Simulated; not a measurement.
# How bonds meet in amorphous carbon

Amorphous carbon at 2.39 g/cm³. 96 atoms were melted at 6000 K with the LCBOP potential of Los and Fasolino (2003) and cooled to 300 K at 200 K/ps. After that the atoms were relaxed with PBE in the fixed cell. At this density PBE finds a pressure of 1.6 GPa: the cell would rather grow.

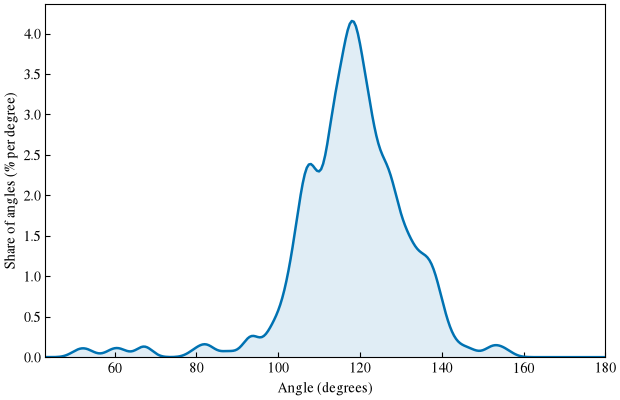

The C–C–C angles average 117.7° with a standard deviation of 14.1°; 92 % of the atoms have three neighbours, 7 % four and 1 % two. The curve is smoothed by 2°.

Unless a measurement is named, the values are calculated.

Measured cost: 2.2 min on 4 threads of Arm Neoverse V1, shared host (relaxation of atoms, PBE, C, 96 atoms, k-mesh 1×1×1, cutoff 420 eV).
